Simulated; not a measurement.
# The perfect (9,0) SiC nanotube, part 2 of 4

What gap, if any, does the (9,0) SiC nanotube have, and how does it change under strain?

DFT PBE, plane waves, PAW; relaxation of a wire's period (the session's first sound run).

So far: The starting structure; The relaxed wire.

### 2. The relaxed wire (continued)

The steps of the relaxation:

```tsv
step	energy less that of the first step (eV)	largest force component (eV/Å)	pressure (GPa)	volume (Å³)
1	0.0000	0.5755	0.44	1309.25
2	-0.4503	0.0877	-0.05	1306.14
3	-0.4645	0.0179	0.00	1304.14
4*	-0.4621	0.0179	0.00	1304.14
```

Relaxation steps marked * repeat the geometry before them on a plane-wave basis chosen anew for their cell, so energy and pressure can jump there.

The run keeps the 4 symmetry operations that it works with, so distortions that break them were not tested.

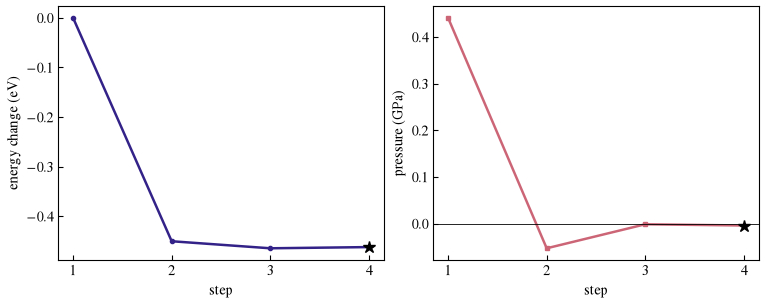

Energy and pressure along the relaxation. Stars mark steps on a basis chosen anew.

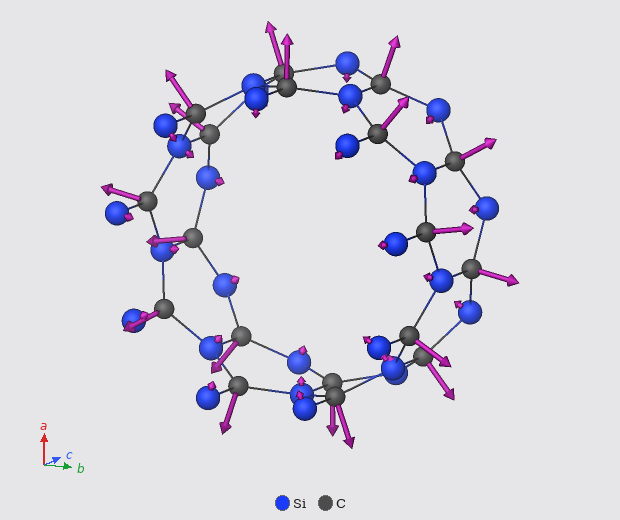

Displacements in the relaxation, exaggerated, measured against the changing cell; the longest in the cell stands for 0.08 Å. Some periodic images of atoms are drawn too.

```tsv
cell as run	before	after	change
c (Å)	5.370	5.349	-0.4 %
```

The atoms that moved most (Å, along periodic axes as changes of fractional coordinates times the final cell, across vacuum about the mean position):

```tsv
atom	dx	dy	dz	length
C10	0.077	0.000	0.001	0.077
C20	-0.077	0.000	0.001	0.077
C3	-0.072	-0.026	0.001	0.076
C2	-0.072	0.026	0.001	0.076
C28	0.072	-0.026	0.001	0.076
C27	0.072	0.026	0.001	0.076
C9	0.058	-0.049	0.001	0.076
C8	0.058	0.049	0.001	0.076
```

The relaxed structure:

```cif
data_structure
_symmetry_space_group_name_H-M 'P 1'
_symmetry_Int_Tables_number 1
_cell_length_a 15.6820
_cell_length_b 15.5470
_cell_length_c 5.3491
_cell_angle_alpha 90.000
_cell_angle_beta 90.000
_cell_angle_gamma 90.000
_cell_volume 1304.14
loop_
_atom_site_label
_atom_site_type_symbol
_atom_site_fract_x
_atom_site_fract_y
_atom_site_fract_z
_atom_site_occupancy
Si1 Si 0.78218 0.50000 0.99975 1
C2 C 0.22931 0.59937 0.33358 1
C3 C 0.22931 0.40063 0.33358 1
C4 C 0.35598 0.75159 0.33358 1
C5 C 0.35598 0.24841 0.33358 1
C6 C 0.55002 0.78609 0.33358 1
C7 C 0.55002 0.21391 0.33358 1
C8 C 0.72065 0.68674 0.33358 1
C9 C 0.72065 0.31326 0.33358 1
C10 C 0.78808 0.50000 0.33358 1
Si11 Si 0.21782 0.50000 0.49975 1
Si12 Si 0.28386 0.68292 0.49975 1
Si13 Si 0.28386 0.31708 0.49975 1
Si14 Si 0.45101 0.78024 0.49975 1
Si15 Si 0.45101 0.21976 0.49975 1
Si16 Si 0.64107 0.74644 0.49975 1
Si17 Si 0.64107 0.25356 0.49975 1
Si18 Si 0.76515 0.59733 0.49976 1
Si19 Si 0.76515 0.40267 0.49976 1
C20 C 0.21192 0.50000 0.83358 1
C21 C 0.27935 0.68674 0.83358 1
C22 C 0.27935 0.31326 0.83358 1
C23 C 0.44998 0.78609 0.83358 1
C24 C 0.44998 0.21391 0.83358 1
C25 C 0.64402 0.75159 0.83358 1
C26 C 0.64402 0.24841 0.83358 1
C27 C 0.77069 0.59937 0.83358 1
C28 C 0.77069 0.40063 0.83358 1
Si29 Si 0.23485 0.59733 0.99976 1
Si30 Si 0.23485 0.40267 0.99976 1
Si31 Si 0.35893 0.74644 0.99975 1
Si32 Si 0.35893 0.25356 0.99975 1
Si33 Si 0.54899 0.78024 0.99975 1
Si34 Si 0.54899 0.21976 0.99975 1
Si35 Si 0.71614 0.68292 0.99975 1
Si36 Si 0.71614 0.31708 0.99975 1
```

This step gave:

```
cell length along the wire : 5.349 Å
```

The cell's length comes to 5.349 Å with spin left out.

### 3. The wire at its relaxed period

This step: DFT PBE, plane waves, PAW; bands of a perfect wire.

At the relaxed period the bands are computed along the axis; those that cross an energy going forward count the channels that a perfect wire would open there.

File input.yaml:

```yaml
crystal:
  lattice:
    - [15.682, 0.0, 0.0]
    - [0.0, 15.547, 0.0]
    - [0.0, 0.0, 5.3490551606]
  atoms:
    - { symbol: Si, position: [0.782180524, 0.5, 0.999752742] }
    - { symbol: C, position: [0.229305866, 0.599369683, 0.333581742] }
    - { symbol: C, position: [0.229305866, 0.400630317, 0.333581742] }
    - { symbol: C, position: [0.355984608, 0.751586558, 0.333579851] }
    - { symbol: C, position: [0.355984608, 0.248413442, 0.333579851] }
    - { symbol: C, position: [0.550015587, 0.786094332, 0.333577415] }
    - { symbol: C, position: [0.550015587, 0.213905668, 0.333577415] }
    - { symbol: C, position: [0.72064852, 0.686735722, 0.333579804] }
    - { symbol: C, position: [0.72064852, 0.313264278, 0.333579804] }
    - { symbol: C, position: [0.788077293, 0.5, 0.333581866] }
    - { symbol: Si, position: [0.217819476, 0.5, 0.499752742] }
    - { symbol: Si, position: [0.283857344, 0.682919329, 0.499751059] }
    - { symbol: Si, position: [0.283857344, 0.317080671, 0.499751059] }
    - { symbol: Si, position: [0.451007866, 0.780237798, 0.4997546] }
    - { symbol: Si, position: [0.451007866, 0.219762202, 0.4997546] }
    - { symbol: Si, position: [0.641070887, 0.746442327, 0.499752055] }
    - { symbol: Si, position: [0.641070887, 0.253557673, 0.499752055] }
    - { symbol: Si, position: [0.76515274, 0.597333388, 0.499756169] }
    - { symbol: Si, position: [0.76515274, 0.402666612, 0.499756169] }
    - { symbol: C, position: [0.211922707, 0.5, 0.833581866] }
    - { symbol: C, position: [0.27935148, 0.686735722, 0.833579804] }
    - { symbol: C, position: [0.27935148, 0.313264278, 0.833579804] }
    - { symbol: C, position: [0.449984413, 0.786094332, 0.833577415] }
    - { symbol: C, position: [0.449984413, 0.213905668, 0.833577415] }
    - { symbol: C, position: [0.644015392, 0.751586558, 0.833579851] }
    - { symbol: C, position: [0.644015392, 0.248413442, 0.833579851] }
    - { symbol: C, position: [0.770694134, 0.599369683, 0.833581742] }
    - { symbol: C, position: [0.770694134, 0.400630317, 0.833581742] }
    - { symbol: Si, position: [0.23484726, 0.597333388, 0.999756169] }
    - { symbol: Si, position: [0.23484726, 0.402666612, 0.999756169] }
    - { symbol: Si, position: [0.358929113, 0.746442327, 0.999752055] }
    - { symbol: Si, position: [0.358929113, 0.253557673, 0.999752055] }
    - { symbol: Si, position: [0.548992134, 0.780237798, 0.9997546] }
    - { symbol: Si, position: [0.548992134, 0.219762202, 0.9997546] }
    - { symbol: Si, position: [0.716142656, 0.682919329, 0.999751059] }
    - { symbol: Si, position: [0.716142656, 0.317080671, 0.999751059] }
kpoints:
  mp_grid: { grid: [1, 1, 15] }
  band_path: { path: ["Γ", Z], npoints: 90 }
scf:
  occupations: { method: fermi_dirac, width: 0.05 }
hamiltonian:
  xc: pbe
output:
  dos: { e_range: [-5, 4] }
  write_potential: true
  write_density: true
  volumetric_format: npy
```

On the command line:

```sh
dft run input.yaml --threads 4 --pin off --max-ram 16384MiB --backend cpu --events-out ev --progress --plain --runs-dir out
```

Numbers of over 12 decimals in the logs are rounded to 6 here.

Log:

```text
[...]
Crystal: 36 atoms, lattice volume = 1304.143 Å³
Basis set: ecut = 420 eV, 25459 PW (Γ)
Bands: 108, of which v1, the nominal top of the filled ones, is band 72 counted from 1 (71 counted from 0)
Symmetry: 4 space group operations
[...]
k-points: 8 of 15 (time reversal used)
[...]
SCF iter   1: F=—  HF=-15947.967784 eV  |F-HF|=—  |Δ(HF+E_count)|=         —  Δρ=1.94e-3  dr2=3.15e-2  ethr=1.77e-3  ⟨swp⟩=12.0  Hψ=5711  notcnv=0  defer=62
[...]
SCF iter   8: F=-15948.010399 eV  HF=-15948.010399 eV  |F-HF|=3.58e-9  |Δ(HF+E_count)|=   1.30e-8  Δρ=7.71e-7  dr2=1.58e-8  ethr=6.94e-11  ⟨swp⟩=19.6  Hψ=5119  notcnv=0
SCF 1 converged in 8 iterations: F = -15948.010399 eV  dr2 = 1.58e-8
[...]
NSCF: frozen V_eff on 91 k-points
WARN: The output density's exchange-correlation potential varies sharply where the density is thin. Do not read a vacuum level from v_tot or v_xc, or from such a field of the output density. On a cell that repeats whose density bears no net charge and no dipole along the vacuum's axis use v_es (v_loc + v_h of the components); under efield.dipole_correction with no amplitude use v_es + v_field, which holds any externa [...]
SCF converged after 8 iterations
Free energy (F): -15948.010399 eV
[...]
Internal energy: -15948.010398 eV  (E = F + TS)
E sigma→0 (E₀):  -15948.010398 eV
Entropy (-TS):   -0.000000 eV (-0.000 meV/atom)
Fermi energy:    -0.060930 eV
[...]
--- Band table (eV; the first three rows and the last of 8) ---
  k-point 0: bands = [... 68 lower, -1.1841, -1.1819, -0.8540, -0.8504, 0.6809, 1.0611, 1.0656, 1.5710, ... 32 higher]
  k-point 1: bands = [... 68 lower, -1.1891, -1.1876, -0.8982, -0.8948, 0.7603, 1.1464, 1.1510, 1.6466, ... 32 higher]
  k-point 2: bands = [... 68 lower, -1.2021, -1.2005, -1.0228, -1.0199, 0.9657, 1.3703, 1.3754, 1.8485, ... 32 higher]
  k-point 7: bands = [... 68 lower, -1.6155, -1.6084, -1.5096, -1.5037, 1.9709, 1.9925, 2.0643, 2.0877, ... 32 higher]
```

The job ended after 7.9 min (4 threads of Arm Neoverse V1, shared host; peak memory 7.6 GiB; 31 min of CPU time).

In the SCF lines HF is the Harris–Foulkes energy and dr2 the Hartree energy of the density residual, in eV; the loop may stop once dr2 is under the threshold and the program's other checks hold. Hψ counts applications of the Hamiltonian.

Numbers from this step:

- band gap: 1.531 eV

Electronic bands along the path, in eV, zero at the Fermi level; v1 is the highest filled band, c1 the lowest empty one:

```tsv
point	v4	v3	v2	v1	c1	c2	c3	c4
Γ	-1.12	-1.12	-0.79	-0.79	0.74	1.12	1.13	1.63
Z	-1.50	-1.50	-1.49	-1.49	2.07	2.07	2.09	2.09
```

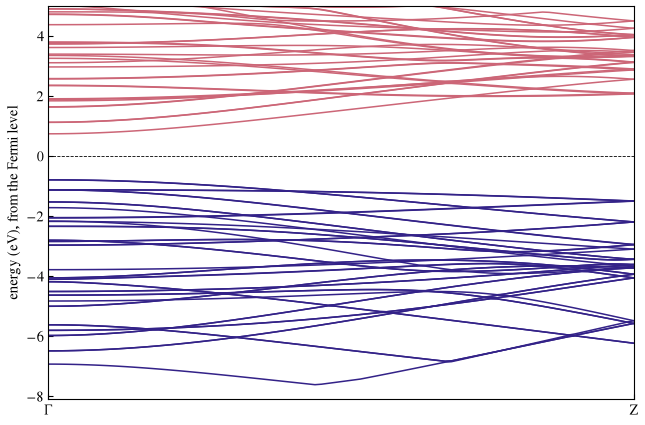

Electronic bands along the path; lines of filled and empty bands in two colours.

The gap is 1.53 eV, with spin left out.

The path shows a direct gap of 1.53 eV (valence top at Γ, conduction bottom at Γ).

[end of part 2 of 4]

[Logs are printed without paths, hosts, clocks, repeated set-up lines and the standing remarks that a program may print on its own settings, such as how far it seeks lower states.]

[Hosts, paths, dates, database ids (printed as entryN), source tags and the programs' standing remarks are cut or masked in the printed files.]
